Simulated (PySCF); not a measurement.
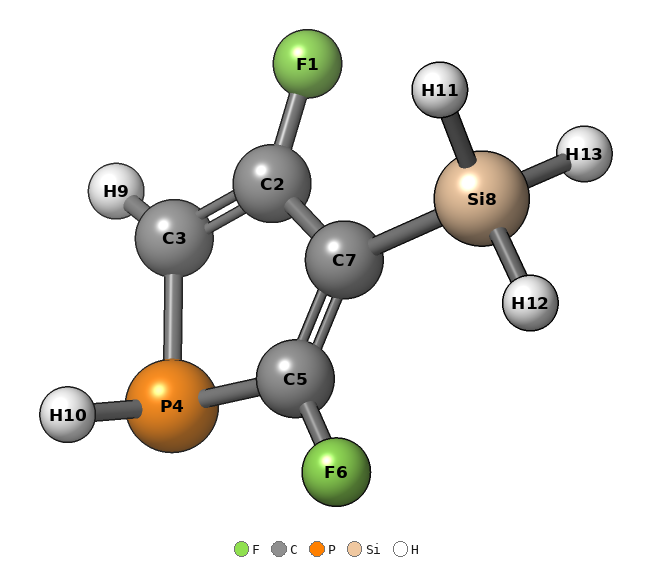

Computed geometry: PBE0-D3(BJ)/def2-SVP optimisation. No frequency run is at hand to confirm it as a minimum. Method: B3LYP/pcJ-1 indirect spin-spin coupling, non-relativistic, gas phase (PySCF 2.14.0). Isotopes: 13C, 19F, 1H, 31P, 29Si.

Give the spin–spin coupling constants of these pairs, with the number of bonds between them: C3/P4, P4/H10, C5/F6, C7/Si8, Si8/H13, F1/C3, C2/Si8, C2/P4, F1/Si8, C2/F6, F6/Si8.

```json
{"pair": "C3, P4", "bonds apart": "1", "J (Hz)": "−15.0"}
{"pair": "P4, H10", "bonds apart": "1", "J (Hz)": "190.8"}
{"pair": "C5, F6", "bonds apart": "1", "J (Hz)": "−394.6"}
{"pair": "C7, Si8", "bonds apart": "1", "J (Hz)": "−64.1"}
{"pair": "Si8, H13", "bonds apart": "1", "J (Hz)": "−226.3"}
{"pair": "F1, C3", "bonds apart": "2", "J (Hz)": "6.4"}
{"pair": "C2, Si8", "bonds apart": "2", "J (Hz)": "−1.7"}
{"pair": "C2, P4", "bonds apart": "2", "J (Hz)": "9.9"}
{"pair": "F1, Si8", "bonds apart": "3", "J (Hz)": "−2.8"}
{"pair": "C2, F6", "bonds apart": "3", "J (Hz)": "6.1"}
{"pair": "F6, Si8", "bonds apart": "3", "J (Hz)": "−5.9"}
```

Density functionals are unreliable for couplings to fluorine, so those rows may be far off.

The B3LYP/pcJ-1 indirect spin-spin coupling run behind this (13 atoms in its input) took 92 s (wall time) on one thread of Arm Neoverse V2, with a peak memory of 1.2 GiB. The host was shared, so the time is rough.
